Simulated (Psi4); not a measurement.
**Single-point calculation of N2O (charge +1)**

System: N2O, charge +1, multiplicity 2.
Method: wB97X-V/cc-pVTZ, UKS (Psi4 1.11).

The geometry is that of the parent species in another charge or spin state. The geometry comes from this level: PBE0-D4/def2-TZVP.

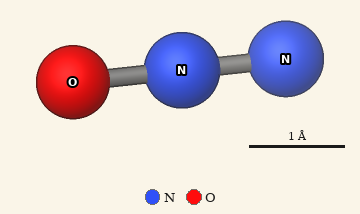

*The structure (ball-and-stick view, seen at a tilt).*

### Input file (calc.dat)
```
memory 1.6 GB

molecule mol {
  1 2
  N     -0.511700     1.001300    -0.167900
  N     -0.008400     0.016500    -0.002800
  O      0.520100    -1.017800     0.170700
  symmetry c1
}

set globals {
  basis cc-pVTZ
  reference uks
  puream true
  e_convergence 1e-09
  d_convergence 1e-08
  scf_type pk
  dft_radial_points 99
  dft_spherical_points 590
  maxiter 200
}

E, wfn = energy("wb97x-v", return_wfn=True)
```

Machine: 1 thread of Intel Xeon (Granite Rapids), 64 GiB of memory available, shared host.

Command:
```bash
psi4 -i calc.dat -o calc.out -n 1
```

### The program's output
```
Psi4 1.11 release

   => Loading Basis Set <=

    Name: CC-PVTZ
    Role: ORBITAL
    Keyword: BASIS

         ---------------------------------------------------------
                                   SCF
                              UKS Reference
                        1 Threads,   1525 MiB Core
         ---------------------------------------------------------

  ==> Geometry <==

    Molecular point group: c1
    Full point group: C1v

    Geometry (in Angstrom), charge = 1, multiplicity = 2:

       Center              X                  Y                   Z               Mass
    ------------   -----------------  -----------------  -----------------  -----------------
         N            0.000031681980     0.000038850895     1.189253039876    14.003074004430
         N            0.000031681980     0.000038850895     0.071040206825    14.003074004430
         O           -0.000055473270    -0.000068025616    -1.103349409521    15.994914619570

  Running in c1 symmetry.

  Rotational constants: A = 391308416.38910  B =      0.42843  C =      0.42843 [cm^-1]
  Rotational constants: A = 11731131198537.65820  B =  12844.01759  C =  12844.01758 [MHz]
  Nuclear repulsion =   61.347861729966489

  Charge       = 1
  Multiplicity = 2
  Electrons    = 21
  Nalpha       = 11
  Nbeta        = 10

  ==> Algorithm <==

  SCF Algorithm Type is PK.
  DIIS enabled.
  MOM disabled.
  Fractional occupation disabled.
  Guess Type is SAD.
  Energy threshold   = 1.00e-09
  Density threshold  = 1.00e-08
  Integral threshold = 1.00e-12

  ==> Primary Basis <==

  Basis Set: CC-PVTZ
    Blend: CC-PVTZ
    Number of shells: 30
    Number of basis functions: 90
    Number of Cartesian functions: 105
    Spherical Harmonics?: true
    Max angular momentum: 3

  ==> DFT Potential <==

   => LibXC <=

    Version 7.1.2

   => Composite Functional: WB97X-V <=

    wB97X-V Hyb-GGA Exchange-Correlation Functional

    Deriv               =              1
    GGA                 =           TRUE
    Meta                =          FALSE

    Exchange Hybrid     =           TRUE
    MP2 Hybrid          =          FALSE

   => Exchange-Correlation Functionals <=

    1.0000   wB97X-V range-separated functional

   => Exact (HF) Exchange <=

    0.8330            HF,LR [omega = 0.3000]
    0.1670               HF

   => LibXC Density Thresholds  <==

    XC_HYB_GGA_XC_WB97X_V:  1.00E-14

   => VV10 Non-Local Parameters <=

    VV10 B              =     6.0000E+00
    VV10 C              =     1.0000E-02

   => Molecular Quadrature <=

    Radial Scheme          =       TREUTLER
    Pruning Scheme         =           NONE
    Nuclear Scheme         =       TREUTLER

    Blocking Scheme        =         OCTREE
    BS radius alpha        =              1
    Pruning alpha          =              1
    Radial Points          =             99
    Spherical Points       =            590
    Total Points           =         164725
    Total Blocks           =           1261
    Max Points             =            256
    Max Functions          =             90
    Weights Tolerance      =       1.00E-15

  ==> Integral Setup <==

  Using in-core PK algorithm.
   Calculation information:
      Number of atoms:                   3
      Number of AO shells:              30
      Number of primitives:             78
      Number of atomic orbitals:       105
      Number of basis functions:        90

      Integral cutoff                 1.00e-12
      Number of threads:                 1

  Performing in-core PK
  Using 25159680 doubles for integral storage.
  We computed 108311 shell quartets total.
  Whereas there are 108345 unique shell quartets.

  Computing range-separated integrals for PK
  We computed 108311 wK shell quartets total.
  Whereas there are 108345 wK unique shell quartets.

  ==> DiskJK: Disk-Based J/K Matrices <==

    J tasked:                  Yes
    K tasked:                  Yes
    wK tasked:                 Yes
    Omega:               3.000E-01
    Memory [MiB]:              753
    Schwarz Cutoff:          1E-12

  Cached 100.0% of DFT collocation blocks in 0.382 [GiB].

  Minimum eigenvalue in the overlap matrix is 6.5958279376E-04.
  Reciprocal condition number of the overlap matrix is 1.4330870046E-04.
    Using symmetric orthogonalization.

  ==> Pre-Iterations <==

  SCF Guess: Superposition of Atomic Densities via on-the-fly atomic UHF (no occupation information).

   -------------------------
    Irrep   Nso     Nmo
   -------------------------
     A         90      90
   -------------------------
    Total      90      90
   -------------------------

  ==> Iterations <==

                        Total Energy        Delta E     RMS |[F,P]|

   @UKS iter SAD:  -184.22716118152852   -1.84227e+02   0.00000e+00
   @UKS iter   1:  -184.11085158288674    1.16310e-01   4.89676e-03 DIIS/ADIIS
   @UKS iter   2:  -184.08391606334339    2.69355e-02   6.40895e-03 DIIS/ADIIS
   @UKS iter   3:  -184.19772853279022   -1.13812e-01   7.44895e-04 DIIS/ADIIS
   @UKS iter   4:  -184.19890757957174   -1.17905e-03   6.03191e-04 DIIS/ADIIS
   @UKS iter   5:  -184.20012852481909   -1.22095e-03   1.62740e-04 DIIS/ADIIS
   @UKS iter   6:  -184.20032636077264   -1.97836e-04   5.96060e-05 DIIS
   @UKS iter   7:  -184.20039388938380   -6.75286e-05   1.66901e-05 DIIS
   @UKS iter   8:  -184.20039914873612   -5.25935e-06   6.05434e-06 DIIS
   @UKS iter   9:  -184.20039996248164   -8.13746e-07   1.92021e-06 DIIS
   @UKS iter  10:  -184.20040006810308   -1.05621e-07   8.69849e-07 DIIS
   @UKS iter  11:  -184.20040008970003   -2.15969e-08   3.60009e-07 DIIS
   @UKS iter  12:  -184.20040009377419   -4.07417e-09   1.58711e-07 DIIS
   @UKS iter  13:  -184.20040009464259   -8.68397e-10   6.68380e-08 DIIS
   @UKS iter  14:  -184.20040009477307   -1.30484e-10   3.45784e-08 DIIS
   @UKS iter  15:  -184.20040009479504   -2.19700e-11   1.29509e-08 DIIS
   @UKS iter  16:  -184.20040009479985   -4.80327e-12   4.85374e-09 DIIS
  Energy and wave function converged.

  ==> Post-Iterations <==

   Electrons on quadrature grid:
      Nalpha   =   11.0000000103 ; deviation = 1.030e-08
      Nbeta    =   10.0000000097 ; deviation = 9.711e-09
      Ntotal   =   21.0000000200 ; deviation = 2.001e-08

   @Spin Contamination Metric:   2.383117539E-02
   @S^2 Expected:                7.500000000E-01
   @S^2 Observed:                7.738311754E-01
   @S   Expected:                5.000000000E-01
   @S   Observed:                5.000000000E-01

    Orbital Energies [Eh]
    ---------------------

    Alpha Occupied:

       1A    -19.757025     2A    -14.998316     3A    -14.916336
       4A     -1.778580     5A     -1.611545     6A     -1.105791
       7A     -1.072890     8A     -1.048733     9A     -0.944013
      10A     -0.863503    11A     -0.823244

    Alpha Virtual:

      12A     -0.277377    13A     -0.258971    14A     -0.121871
      15A      0.105890    16A      0.193071    17A      0.203314
      18A      0.240923    19A      0.296229    20A      0.326203
      21A      0.338504    22A      0.355303    23A      0.486638
      24A      0.499633    25A      0.561469    26A      0.561648
      27A      0.676358    28A      0.718663    29A      0.847361
      30A      0.865452    31A      0.926652    32A      0.926862
      33A      1.148021    34A      1.350312    35A      1.350548
      36A      1.428871    37A      1.446551    38A      1.624047
      39A      1.934426    40A      1.977585    41A      1.998241
      42A      2.308614    43A      2.522824    44A      2.533640
      45A      2.697042    46A      2.849067    47A      2.865063
      48A      3.184392    49A      3.184488    50A      3.213177
      51A      3.315950    52A      3.315956    53A      3.350341
      54A      3.380208    55A      3.753171    56A      3.768391
      57A      3.770063    58A      3.770971    59A      3.795674
      60A      3.894332    61A      3.950238    62A      3.964693
      63A      3.996646    64A      3.996811    65A      4.207824
      66A      4.207923    67A      4.358339    68A      4.358394
      69A      4.474113    70A      4.638754    71A      4.659319
      72A      4.793008    73A      4.793076    74A      5.044046
      75A      5.420799    76A      5.421561    77A      5.566469
      78A      5.588486    79A      5.776711    80A      5.891319
      81A      5.893383    82A      6.453774    83A      6.488481
      84A      6.569891    85A      7.045642    86A      7.246340
      87A      7.268741    88A      7.560153    89A     13.765721
      90A     16.189018

    Beta Occupied:

       1A    -19.740883     2A    -15.001477     3A    -14.908858
       4A     -1.755240     5A     -1.582798     6A     -1.078022
       7A     -1.043890     8A     -1.013720     9A     -0.927382
      10A     -0.804137

    Beta Virtual:

      11A     -0.494377    12A     -0.254217    13A     -0.216656
      14A     -0.110441    15A      0.109596    16A      0.203475
      17A      0.204960    18A      0.245467    19A      0.302073
      20A      0.341817    21A      0.344075    22A      0.360568
      23A      0.502861    24A      0.505338    25A      0.567858
      26A      0.568116    27A      0.689404    28A      0.722798
      29A      0.868431    30A      0.870093    31A      0.942989
      32A      0.943483    33A      1.158143    34A      1.374672
      35A      1.375699    36A      1.449083    37A      1.449695
      38A      1.631582    39A      1.944397    40A      2.002953
      41A      2.005089    42A      2.322457    43A      2.531728
      44A      2.533568    45A      2.702568    46A      2.869656
      47A      2.872621    48A      3.195544    49A      3.196051
      50A      3.222680    51A      3.322068    52A      3.322084
      53A      3.391070    54A      3.402169    55A      3.761203
      56A      3.783735    57A      3.783768    58A      3.804252
      59A      3.807790    60A      3.912657    61A      3.964644
      62A      3.965992    63A      3.997120    64A      3.997608
      65A      4.232568    66A      4.234113    67A      4.373795
      68A      4.374531    69A      4.486305    70A      4.665610
      71A      4.666822    72A      4.837725    73A      4.837747
      74A      5.059615    75A      5.446807    76A      5.448414
      77A      5.594346    78A      5.595100    79A      5.793826
      80A      5.954795    81A      5.959919    82A      6.500406
      83A      6.507223    84A      6.581135    85A      7.061416
      86A      7.271861    87A      7.273797    88A      7.572051
      89A     13.792448    90A     16.194990

    Final Occupation by Irrep:
              A
    DOCC [    10 ]
    SOCC [     1 ]
    NA   [    11 ]
    NB   [    10 ]

  @UKS Final Energy:  -184.20040009479985

   => Energetics <=

    Nuclear Repulsion Energy =             61.3478617299664890
    One-Electron Energy =                -363.7671631487208970
    Two-Electron Energy =                 133.7812628362180192
    DFT Exchange-Correlation Energy =     -15.6505628334369895
    Empirical Dispersion Energy =           0.0000000000000000
    VV10 Nonlocal Energy =                  0.0882013211735261
    Total Energy =                       -184.2004000947998463

  UHF NO Occupations:
  HONO-2 :    9  A 1.9996772
  HONO-1 :   10  A 1.9890027
  HONO-0 :   11  A 1.0000000
  LUNO+0 :   12  A 0.0109973
  LUNO+1 :   13  A 0.0003228
  LUNO+2 :   14  A 0.0003061
  LUNO+3 :   15  A 0.0001641

Computation Completed

Properties will be evaluated at   0.000000,   0.000000,   0.000000 [a0]

Properties computed using the SCF density matrix

 Multipole Moments:

 ------------------------------------------------------------------------------------
     Multipole            Electronic (a.u.)      Nuclear  (a.u.)        Total (a.u.)
 ------------------------------------------------------------------------------------

 L = 1.  Multiply by 2.5417464519 to convert [e a0] to [Debye]
 Dipole X            :          0.0000244           -0.0000005            0.0000239
 Dipole Y            :          0.0000299           -0.0000006            0.0000294
 Dipole Z            :          0.0720216           -0.0089621            0.0630594
 Magnitude           :                                                    0.0630595

 ------------------------------------------------------------------------------------

	total time  =         24 seconds =       0.40 minutes

    Psi4 run time: 0:00:23.90
```

### Summary

| quantity | value |
| --- | --- |
| outcome | converged |
| total energy | −184.200400 hartree |
| basis functions | 90 |
| ⟨S²⟩ | 0.774 |
| wall time | 25 s |
| peak memory | 0.8 GiB |
